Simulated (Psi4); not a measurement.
# C7H14 (methylcyclohexane) at B3LYP/def2-TZVP (density fitting)

Aim: the vertical ionisation energy of C7H14 (methylcyclohexane) at B3LYP/def2-TZVP (density fitting), from 2 runs. 

The calculation is run with Psi4 1.11.

## 1. The system as given

C7H14: 21 atoms, total charge 0, spin state singlet. SMILES: `CC1CCCCC1`. The coordinates come from a PBE0-D4/def2-TZVP relaxation. This is one conformer, not always the lowest.

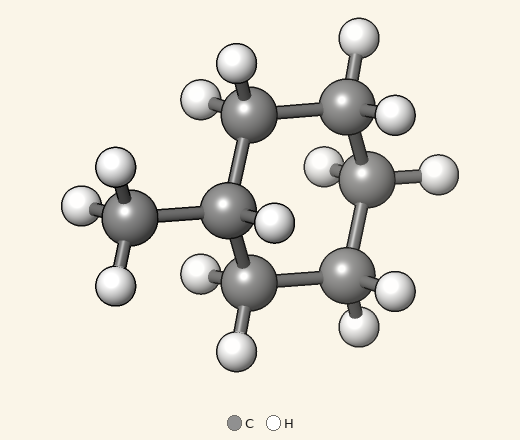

Viewed from a chosen angle; carbon grey, hydrogen white.

## 2. Energy and forces at B3LYP/def2-TZVP (density fitting)

job.json reads:

```json
{
 "schema_name": "qcschema_input",
 "schema_version": 1,
 "molecule": {
  "schema_name": "qcschema_molecule",
  "schema_version": 2,
  "symbols": ["C", "C", "C", "C", "C", "C", "C", "H", "H", "H", "H", "H", "H", "H", "H", "H", "H", "H", "H", "H", "H"],
  "geometry": [4.53927333, 0.04854706, 0.67092836, 1.87627127, 0.27091114, -0.37429805, 0.57853965, -2.2983983, -0.52005263, -2.10882097, -2.10250929, -1.52589715, -3.67674563, -0.26004521, 0.02993326, -2.40754888, 2.31708769, 0.17547997, 0.28092669, 2.10441791, 1.17486163, 5.69421725, -1.2267913, -0.47299845, 4.50591966, -0.69655305, 2.6005655, 5.48385293, 1.88532306, 0.72503122, 1.99555079, 1.02343787, -2.30816818, 0.54055616, -3.12872506, 1.38254253, 1.69629376, -3.58371442, -1.69551897, -2.05279059, -1.45342616, -3.49472721, -3.00179215, -3.96734772, -1.54932976, -3.90568595, -1.01404594, 1.94836433, -5.5779235, -0.08311015, -0.76350605, -2.36472768, 3.1615685, -1.71813899, -3.51320874, 3.59860546, 1.36326732, 0.23177491, 1.43949888, 3.14112166, 1.18604881, 3.96523122, 1.21053966],
  "molecular_charge": 0,
  "molecular_multiplicity": 1,
  "fix_symmetry": "c1"
 },
 "driver": "gradient",
 "model": {
  "method": "b3lyp",
  "basis": "def2-TZVP"
 },
 "keywords": {
  "puream": true,
  "e_convergence": 1e-09,
  "d_convergence": 1e-08,
  "scf_type": "df",
  "dft_radial_points": 99,
  "dft_spherical_points": 590
 }
}
```

Started as:

```
psi4 --qcschema job.json -n 1 --memory 2200MB
```

stdout, cut to the lines that bear on the results:

```text
[...]
  Running in c1 symmetry.
[...]
  Nuclear repulsion =  330.166103793948253
[...]
  Multiplicity = 1
[...]
  Nalpha       = 28
  Nbeta        = 28
[...]
    Number of basis functions: 301
[...]
   @DF-RKS iter   1:  -274.32555272726239    5.32273e-01   4.52335e-03 ADIIS/DIIS
[...]
   @DF-RKS iter  12:  -275.29660103432076   -9.66338e-12   5.94585e-09 DIIS
[...]
    Orbital Energies [Eh]
    ---------------------
    Doubly Occupied:
       1A    -10.165348     2A    -10.159301     3A    -10.159208
       4A    -10.158956     5A    -10.157901     6A    -10.157889
       7A    -10.153902     8A     -0.837832     9A     -0.765098
      10A     -0.740592    11A     -0.673823    12A     -0.607736
      13A     -0.583233    14A     -0.550929    15A     -0.475364
      16A     -0.448689    17A     -0.439959    18A     -0.435572
      19A     -0.413236    20A     -0.384304    21A     -0.377296
      22A     -0.367138    23A     -0.350502    24A     -0.339590
      25A     -0.330195    26A     -0.314928    27A     -0.298900
      28A     -0.294962
[...]
  @DF-RKS Final Energy:  -275.29660103432076
   => Energetics <=
    Nuclear Repulsion Energy =            330.1661037939482526
    One-Electron Energy =               -1023.3977539711146392
    Two-Electron Energy =                 453.0494010075495339
    DFT Exchange-Correlation Energy =     -35.1143518647039485
    Empirical Dispersion Energy =           0.0000000000000000
    VV10 Nonlocal Energy =                  0.0000000000000000
    Total Energy =                       -275.2966010343207586
[...]
 Multipole Moments:
 ------------------------------------------------------------------------------------
     Multipole            Electronic (a.u.)      Nuclear  (a.u.)        Total (a.u.)
 ------------------------------------------------------------------------------------
 L = 1.  Multiply by 2.5417464519 to convert [e a0] to [Debye]
 Dipole X            :         -1.2052212            1.1698675           -0.0353537
 Dipole Y            :          0.1133492           -0.1019684            0.0113808
 Dipole Z            :         -0.5060230            0.4702474           -0.0357756
 Magnitude           :                                                    0.0515684
[...]
  -Total Gradient:
     Atom            X                  Y                   Z
    ------   -----------------  -----------------  -----------------
       1       -0.004783642599     0.000214412682    -0.001386565367
       2       -0.001473477029    -0.001265089425     0.003024203858
       3       -0.002201200437     0.004874672225    -0.000596040525
       4        0.002170715020     0.003427443697     0.003889744626
       5        0.005185249059     0.001015048485    -0.001723024523
       6        0.002737121386    -0.004866347079     0.000700737807
       7       -0.001646468828    -0.003442426800    -0.003795564235
       8       -0.000080095769    -0.000381628587    -0.000376680779
       9       -0.000476525744    -0.000199343389     0.000431980185
      10       -0.000143004705     0.000519652643    -0.000029602235
      11       -0.000337653906     0.000193190814    -0.000561590620
      12       -0.000074544132     0.000223519010     0.000716553461
[...]
```

Wall time 2.4 min (1 thread of Intel Xeon 6975P-C (Granite Rapids), shared host); peak memory 1.8 GiB.

## 3. The doublet cation, same level

c7h14.xyz reads:

```xyz
21
C7H14
C      2.402080     0.025690     0.355040
C      0.992880     0.143360    -0.198070
C      0.306150    -1.216260    -0.275200
C     -1.115940    -1.112600    -0.807470
C     -1.945650    -0.137610     0.015840
C     -1.274020     1.226150     0.092860
C      0.148660     1.113610     0.621710
H      3.013250    -0.649190    -0.250300
H      2.384430    -0.368600     1.376160
H      2.901930     0.997670     0.383670
H      1.056000     0.541580    -1.221430
H      0.286050    -1.655650     0.731610
H      0.897640    -1.896420    -0.897230
H     -1.086290    -0.769120    -1.849330
H     -1.588480    -2.099430    -0.819870
H     -2.066800    -0.536610     1.031030
H     -2.951710    -0.043980    -0.404030
H     -1.251360     1.673030    -0.909200
H     -1.859110     1.904300     0.721410
H      0.122650     0.761750     1.662210
H      0.627630     2.098310     0.640590
```

run.py reads:

```python
import psi4

psi4.set_memory('2200 MB')
psi4.set_num_threads(1)
psi4.core.set_output_file('run.log', False)

with open('c7h14.xyz') as f:
    atoms = ''.join(f.readlines()[2:])
molecule = psi4.geometry('1 2\n' + atoms + 'symmetry c1\nno_reorient\nno_com')

options = {'basis': 'def2-TZVP', 'reference': 'uks', 'puream': True, 'e_convergence': 1e-09, 'd_convergence': 1e-08, 'scf_type': 'df', 'dft_radial_points': 99, 'dft_spherical_points': 590, 'maxiter': 100}
psi4.set_options(options)

e = psi4.gradient('b3lyp', molecule=molecule)
print('gradient / Eh bohr^-1')
print(e.np.round(6))
for k, v in sorted(psi4.core.scalar_variables().items()):
    print(f'{k:45s} {v:18.10f}')
```

Started as:

```
python run.py
```

run.log, cut to the lines that bear on the results:

```text
[...]
  Running in c1 symmetry.
[...]
  Nuclear repulsion =  330.166103620303716
[...]
  Multiplicity = 2
[...]
  Nalpha       = 28
  Nbeta        = 27
[...]
    Number of basis functions: 301
[...]
   @DF-UKS iter   1:  -274.17827948933416    6.79546e-01   3.98520e-03 ADIIS/DIIS
[...]
   @DF-UKS iter  20:  -274.92531735362763   -5.32054e-11   8.49020e-09 DIIS
[...]
   @S^2 Observed:                7.522773345E-01
[...]
  @DF-UKS Final Energy:  -274.92531735362763
   => Energetics <=
    Nuclear Repulsion Energy =            330.1661036203037156
    One-Electron Energy =               -1012.0318946952795613
    Two-Electron Energy =                 441.7729626904754809
    DFT Exchange-Correlation Energy =     -34.8324889691272759
    Empirical Dispersion Energy =           0.0000000000000000
    VV10 Nonlocal Energy =                  0.0000000000000000
    Total Energy =                       -274.9253173536276336
[...]
  -Total Gradient:
     Atom            X                  Y                   Z
    ------   -----------------  -----------------  -----------------
       1       -0.025447869441     0.009212548810    -0.028427488483
       2        0.044795245784    -0.010022840451     0.034005785395
       3       -0.033517683283     0.015392952910    -0.027743615883
       4        0.033502014920    -0.013473105617     0.031035111943
       5       -0.037769798327     0.006641574124    -0.023949165210
       6        0.033055624434    -0.006850208086     0.033584818981
       7       -0.032698243618     0.003232293125    -0.032430185043
       8        0.006356118160     0.001039425147     0.002792720280
       9       -0.002898994820    -0.000805573836     0.001582005260
      10        0.006549407434    -0.001883652298     0.001664490504
      11        0.003409175145     0.000943732871    -0.001856865107
      12       -0.004273909986    -0.000553351368     0.001889889816
[...]
```

The script printed:

```text
gradient / Eh bohr^-1
[[-0.025448  0.009213 -0.028427]
 [ 0.044795 -0.010023  0.034006]
 [-0.033518  0.015393 -0.027744]
 [ 0.033502 -0.013473  0.031035]
 [-0.03777   0.006642 -0.023949]
 [ 0.033056 -0.00685   0.033585]
 [-0.032698  0.003232 -0.03243 ]
 [ 0.006356  0.001039  0.002793]
 [-0.002899 -0.000806  0.001582]
 [ 0.006549 -0.001884  0.001664]
 [ 0.003409  0.000944 -0.001857]
 [-0.004274 -0.000553  0.00189 ]
 [ 0.008831  0.005345  0.003662]
 [ 0.002855  0.001768 -0.00169 ]
 [-0.008843  0.006346 -0.000611]
 [ 0.000751 -0.000728  0.002021]
 [ 0.005107 -0.003788  0.010752]
 [ 0.002964  0.000163 -0.00231 ]
 [-0.00806  -0.005298 -0.005099]
 [-0.004219 -0.001353  0.001579]
 [ 0.009551 -0.005329 -0.000454]]
CURRENT ENERGY                                   -274.9253173536
CURRENT REFERENCE ENERGY                         -274.9253173536
DD SOLVATION ENERGY                                 0.0000000000
DFT FUNCTIONAL TOTAL ENERGY                      -274.9253173536
DFT TOTAL ENERGY                                 -274.9253173536
DFT VV10 ENERGY                                     0.0000000000
DFT XC ENERGY                                     -34.8324889691
GRID ELECTRONS ALPHA                               27.9999997625
GRID ELECTRONS BETA                                26.9999995425
GRID ELECTRONS TOTAL                               54.9999993050
NUCLEAR REPULSION ENERGY                          330.1661036203
ONE-ELECTRON ENERGY                             -1012.0318946953
PCM POLARIZATION ENERGY                             0.0000000000
PE ENERGY                                           0.0000000000
SCF ITERATION ENERGY                             -274.9253173536
SCF ITERATIONS                                     20.0000000000
SCF TOTAL ENERGY                                 -274.9253173536
TWO-ELECTRON ENERGY                               441.7729626905
XC GRID RADIAL POINTS                              99.0000000000
XC GRID SPHERICAL POINTS                          590.0000000000
XC GRID TOTAL POINTS                          1124507.0000000000
```

Wall time 5.7 min (1 thread of Intel Xeon 6975P-C (Granite Rapids), shared host); peak memory 1.8 GiB.

## 4. Results

At B3LYP/def2-TZVP (density fitting):

| quantity | value |
| --- | --- |
| singlet C7H14: total energy | -275.29660 Eh |
| singlet C7H14: dipole moment | 0.13 D |
| singlet C7H14: HOMO energy | -8.03 eV |
| singlet C7H14: LUMO energy | 0.89 eV |
| singlet C7H14: HOMO–LUMO gap | 8.91 eV |
| singlet C7H14: largest force on an atom | 0.289 eV/Å |
| doublet cation: total energy | -274.92532 Eh |
| doublet cation: HOMO energy (highest over α and β) | -13.45 eV |
| doublet cation: LUMO energy (lowest over α and β) | -12.09 eV |
| doublet cation: ⟨S²⟩ | 0.752 |
| doublet cation: largest force on an atom | 2.938 eV/Å |
| vertical ionisation energy (to the doublet cation) | 10.103 eV |

What this shows: Removing an electron at fixed nuclei costs 10.10 eV (975 kJ/mol). The largest force (singlet C7H14) is 0.29 eV/Å: the shape isn't a stationary point for this species at this level. The negative HOMO energy of the first species, 8.03 eV, lies 2.08 eV below that difference.
